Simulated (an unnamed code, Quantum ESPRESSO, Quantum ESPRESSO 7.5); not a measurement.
# Complex bands of MgSe, rock salt type, lattice constant set to 5.535 Å

Aim: how fast states decay in the gap of MgSe, rock salt type, lattice constant set to 5.535 Å.

Program: Quantum ESPRESSO 7.5. Level of theory: plane-wave DFT, LDA, GBRV ultrasoft pseudopotentials (cross-check by the unnamed code with PAW datasets). Results are calculated unless marked as measured.

The structure was built from a prototype and need not be the compound's stable phase.

### 1. The starting structure

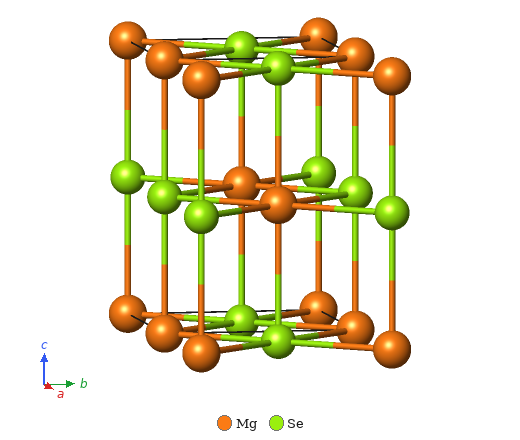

Start, viewed from the side, with the c axis up; magnesium orange, selenium green. 2×1×1 cells are drawn. Some periodic images of atoms are drawn too.

### 2. SCF with pw.x

pwcond needs a cell whose third axis lies along the current and stands perpendicular to the other two.

Input file scf.in:

```
&control
  prefix = 'scf'
  outdir = './out'
  pseudo_dir = './pseudo'
  calculation = 'scf'
  tprnfor = .true.
/
&system
  ibrav = 0
  nat = 4
  ntyp = 2
  ecutwfc = 40
  ecutrho = 200
  occupations = 'fixed'
  nbnd = 20
/
&electrons
  conv_thr = 1e-09
  mixing_beta = 0.6
  electron_maxstep = 120
/
ATOMIC_SPECIES
  Mg  24.3050  mg_lda_v1.4.uspp.F.UPF
  Se  78.9710  se_lda_v1.uspp.F.UPF
CELL_PARAMETERS angstrom
  3.91383603386754 0.00000000000000 0.00000000000000
  0.00000000000000 3.91383603386754 0.00000000000000
  0.00000000000000 0.00000000000000 5.53500000000000
ATOMIC_POSITIONS crystal
  Mg  0.000000000000 0.000000000000 0.000000000000
  Se  0.500000000000 0.500000000000 0.000000000000
  Mg  0.500000000000 0.500000000000 0.500000000000
  Se  0.000000000000 0.000000000000 0.500000000000
K_POINTS automatic
  6 6 6 0 0 0
```

Run with:

```bash
OMP_NUM_THREADS=1 mpirun -n 2 pw.x -nk 2 -in scf.in > scf.out
```

What it wrote:

```text
Program PWSCF v.7.5 starts
[citation notice left out]

     Parallel version (MPI & OpenMP), running on       2 processor cores
     Number of MPI processes:                 2
     Threads/MPI process:                     1

     MPI processes distributed on     1 nodes
[...]
Current dimensions of program PWSCF are:
     Max number of different atomic species (ntypx) = 10
     Max number of k-points (npk) =  40000
     Max angular momentum in pseudopotentials (lmaxx) =  4
     Found identity + ( -0.5000 -0.5000 -0.5000) symmetry
     This is a supercell, fractional translations are disabled
     Message from routine setup:
     using ibrav=0 with symmetry is DISCOURAGED, use correct ibrav instead

     K-points division:     npool     =       2
     Subspace diagonalization in iterative solution of the eigenvalue problem:
     a serial algorithm will be used

     G-vector sticks info
     --------------------
     sticks:   dense  smooth     PW     G-vecs:    dense   smooth      PW
     Sum         877     697    213                27355    19603    3299

     Using Slab Decomposition

     bravais-lattice index     =            0
     lattice parameter (alat)  =       7.3961  a.u.
     unit-cell volume          =     572.1626 (a.u.)^3
     number of atoms/cell      =            4
     number of atomic types    =            2
     number of electrons       =        32.00
     number of Kohn-Sham states=           20
     kinetic-energy cutoff     =      40.0000  Ry
     charge density cutoff     =     200.0000  Ry
     scf convergence threshold =      1.0E-09
     mixing beta               =       0.6000
     number of iterations used =            8  plain     mixing
     Exchange-correlation= SLA  PZ   NOGX NOGC
                           (   1   1   0   0   0   0   0)

     celldm(1)=   7.396078  celldm(2)=   0.000000  celldm(3)=   0.000000
     celldm(4)=   0.000000  celldm(5)=   0.000000  celldm(6)=   0.000000

     crystal axes: (cart. coord. in units of alat)
               a(1) = (   1.000000   0.000000   0.000000 )
               a(2) = (   0.000000   1.000000   0.000000 )
               a(3) = (   0.000000   0.000000   1.414214 )

     reciprocal axes: (cart. coord. in units 2 pi/alat)
               b(1) = (  1.000000  0.000000  0.000000 )
               b(2) = (  0.000000  1.000000  0.000000 )
               b(3) = (  0.000000  0.000000  0.707107 )

     PseudoPot. # 1 for Mg read from file:
     ./pseudo/mg_lda_v1.4.uspp.F.UPF
     Pseudo is Ultrasoft, Zval = 10.0
     Generated by new atomic code, or converted to UPF format
     Using radial grid of  821 points,  7 beta functions with:
                l(1) =   0
                l(2) =   0
                l(3) =   0
                l(4) =   1
                l(5) =   1
                l(6) =   2
                l(7) =   2
     Q(r) pseudized with  8 coefficients,  rinner =    1.200   1.200   1.200
                                                       1.200   1.200

     PseudoPot. # 2 for Se read from file:
     ./pseudo/se_lda_v1.uspp.F.UPF
     Pseudo is Ultrasoft + core correction, Zval =  6.0
     Generated by new atomic code, or converted to UPF format
     Using radial grid of  877 points,  6 beta functions with:
                l(1) =   0
                l(2) =   0
                l(3) =   1
                l(4) =   1
                l(5) =   2
                l(6) =   2
     Q(r) pseudized with  8 coefficients,  rinner =    1.300   1.300   1.300
                                                       1.300   1.300

     atomic species   valence    mass     pseudopotential
     Mg               10.00    24.30500     Mg( 1.00)
     Se                6.00    78.97100     Se( 1.00)

     16 Sym. Ops., with inversion, found

   Cartesian axes

     site n.     atom                  positions (alat units)
         1        Mg     tau(   1) = (   0.0000000   0.0000000   0.0000000  )
         2        Se     tau(   2) = (   0.5000000   0.5000000   0.0000000  )
         3        Mg     tau(   3) = (   0.5000000   0.5000000   0.7071068  )
         4        Se     tau(   4) = (   0.0000000   0.0000000   0.7071068  )

     number of k points=    40
                       cart. coord. in units 2pi/alat
        k(    1) = (   0.0000000   0.0000000   0.0000000), wk =   0.0092593
        k(    2) = (   0.0000000   0.0000000   0.1178511), wk =   0.0185185
        k(    3) = (   0.0000000   0.0000000   0.2357023), wk =   0.0185185
        k(    4) = (   0.0000000   0.0000000  -0.3535534), wk =   0.0092593
        k(    5) = (   0.0000000   0.1666667   0.0000000), wk =   0.0370370
        k(    6) = (   0.0000000   0.1666667   0.1178511), wk =   0.0740741
        k(    7) = (   0.0000000   0.1666667   0.2357023), wk =   0.0740741
        k(    8) = (   0.0000000   0.1666667  -0.3535534), wk =   0.0370370
        k(    9) = (   0.0000000   0.3333333   0.0000000), wk =   0.0370370
        k(   10) = (   0.0000000   0.3333333   0.1178511), wk =   0.0740741
[...]
k(   40) = (  -0.5000000  -0.5000000  -0.3535534), wk =   0.0092593

     Dense  grid:    27355 G-vectors     FFT dimensions: (  36,  36,  48)

     Smooth grid:    19603 G-vectors     FFT dimensions: (  30,  30,  45)

     Estimated max dynamical RAM per process >      81.71 MB

     Estimated total dynamical RAM >     156.74 MB

     Initial potential from superposition of free atoms

     starting charge      31.3995, renormalised to      32.0000
     Starting wfcs are   18 randomized atomic wfcs +    2 random wfcs

     total cpu time spent up to now is        1.4 secs

     per-process dynamical memory:    40.9 Mb

     Self-consistent Calculation

     iteration #  1     ecut=    40.00 Ry     beta= 0.60
     Davidson diagonalization with overlap
     ethr =  1.00E-02,  avg # of iterations =  5.4

     Threshold (ethr) on eigenvalues was too large:
     Diagonalizing with lowered threshold

     Davidson diagonalization with overlap
     ethr =  9.68E-04,  avg # of iterations =  1.1

     total cpu time spent up to now is        3.6 secs

     total energy              =    -336.80295801 Ry
     estimated scf accuracy    <       0.30677328 Ry

     iteration #  2     ecut=    40.00 Ry     beta= 0.60
[...]
total energy              =    -336.87046293 Ry
     estimated scf accuracy    <       0.01874538 Ry

     iteration #  3     ecut=    40.00 Ry     beta= 0.60
[...]
total energy              =    -336.87248037 Ry
     estimated scf accuracy    <       0.00135802 Ry

     iteration #  4     ecut=    40.00 Ry     beta= 0.60
[...]
total energy              =    -336.87253232 Ry
     estimated scf accuracy    <       0.00004029 Ry

     iteration #  5     ecut=    40.00 Ry     beta= 0.60
[...]
total energy              =    -336.87254796 Ry
     estimated scf accuracy    <       0.00000119 Ry

     iteration #  6     ecut=    40.00 Ry     beta= 0.60
[...]
total energy              =    -336.87254892 Ry
     estimated scf accuracy    <       0.00000010 Ry

     iteration #  7     ecut=    40.00 Ry     beta= 0.60
[...]
total energy              =    -336.87254894 Ry
     estimated scf accuracy    <          3.9E-09 Ry

     iteration #  8     ecut=    40.00 Ry     beta= 0.60
[...]
End of self-consistent calculation

          k = 0.0000 0.0000 0.0000 (  2477 PWs)   bands (ev):

   -69.2281 -69.2279 -36.6570 -36.6556 -36.6556 -36.6545 -36.6545 -36.6545
    -7.3015  -6.0067   1.4099   3.7665   3.7665   5.4504   5.4509   5.4509
     7.0264   7.5333   9.4708  12.8351

          k = 0.0000 0.0000 0.1179 (  2465 PWs)   bands (ev):

   -69.2281 -69.2279 -36.6569 -36.6555 -36.6555 -36.6547 -36.6546 -36.6546
    -7.2282  -6.1112   1.5722   3.8517   3.8517   4.7704   5.2943   5.2943
     7.3111   8.3198   9.5975  12.3223

          k = 0.0000 0.0000 0.2357 (  2457 PWs)   bands (ev):

   -69.2281 -69.2280 -36.6564 -36.6553 -36.6553 -36.6551 -36.6548 -36.6548
    -7.0201  -6.3801   2.0392   3.7111   4.0981   4.0981   4.9140   4.9140
     8.1137   9.4756   9.9746  11.4132

          k = 0.0000 0.0000-0.3536 (  2486 PWs)   bands (ev):

   -69.2280 -69.2280 -36.6558 -36.6558 -36.6550 -36.6550 -36.6550 -36.6550
    -6.7150  -6.7150   2.7686   2.7686   4.4746   4.4746   4.4746   4.4746
     9.2139   9.2139  10.5910  10.5910

          k = 0.0000 0.1667 0.0000 (  2463 PWs)   bands (ev):

   -69.2281 -69.2279 -36.6569 -36.6559 -36.6555 -36.6549 -36.6546 -36.6545
    -7.1572  -5.9978   1.6203   2.8609   3.9208   4.1564   5.1234   5.4310
     7.7870   8.7395  10.5053  12.3049

          k = 0.0000 0.1667 0.1179 (  2450 PWs)   bands (ev):

   -69.2281 -69.2279 -36.6568 -36.6557 -36.6554 -36.6552 -36.6546 -36.6546
    -7.0889  -6.0865   1.6278   3.1276   3.6364   4.0005   5.2982   5.2985
     8.0257   8.9181  10.6122  12.4464

[...]
highest occupied, lowest unoccupied level (ev):     5.4509    7.0264

!    total energy              =    -336.87254895 Ry
     estimated scf accuracy    <          4.5E-11 Ry

     The total energy is the sum of the following terms:
     one-electron contribution =    -206.69082412 Ry
     hartree contribution      =     105.66029194 Ry
     xc contribution           =     -91.60959312 Ry
     ewald contribution        =    -144.23242365 Ry

     convergence has been achieved in   8 iterations

     Forces acting on atoms (cartesian axes, Ry/au):

     atom    1 type  1   force =     0.00000000    0.00000000    0.00000000
     atom    2 type  2   force =     0.00000000    0.00000000    0.00000000
     atom    3 type  1   force =     0.00000000    0.00000000    0.00000000
     atom    4 type  2   force =     0.00000000    0.00000000    0.00000000

     Total force =     0.000000     Total SCF correction =     0.000000

[...]
=------------------------------------------------------------------------------=
   JOB DONE.
=------------------------------------------------------------------------------=
```

Wall time 14 s (2 MPI ranks of Intel Xeon Platinum 8488C (Sapphire Rapids), shared host); peak memory 0.18 GiB.

Read from the output:

- free energy: -4583.3845 eV
- valence top, on the run's zero: 5.451 eV
- conduction bottom, on the run's zero: 7.026 eV
- gap by band count: 1.576 eV

The program's own clock; routines nest. Time by routine:

```
     routine  wall time (s)  calls
       PWSCF          13.13      1
   electrons          11.46      1
     c_bands           8.69      9
     cegterg           7.15    180
       h_psi           5.29    889
        fftw           4.19  23386
    vloc_psi           4.12    889
    sum_band           2.04      9
    init_run           1.26      1
      calbec           0.86   1149
        newd           0.75      9
h_psi:calbec           0.59    889
      hinit0           0.58      1
  add_vuspsi           0.52    889
```

The run needed 8 iterations to bring the estimated error under 1e-09 Ry.

(Continued in part 2 of 3.)

[Logs are printed without paths, hosts, clocks, repeated set-up lines and the standing remarks that a program may print on its own settings, such as how far it seeks lower states.]

[Hosts, paths, dates, database ids (printed as entryN), source tags and the programs' standing remarks are cut or masked in the printed files.]

[Maps of the electrostatic potential energy from the unnamed code leave out the sawtooth potential of an applied field or a dipole correction, so their vacuum need not be flat; planar profiles and work functions include it.]
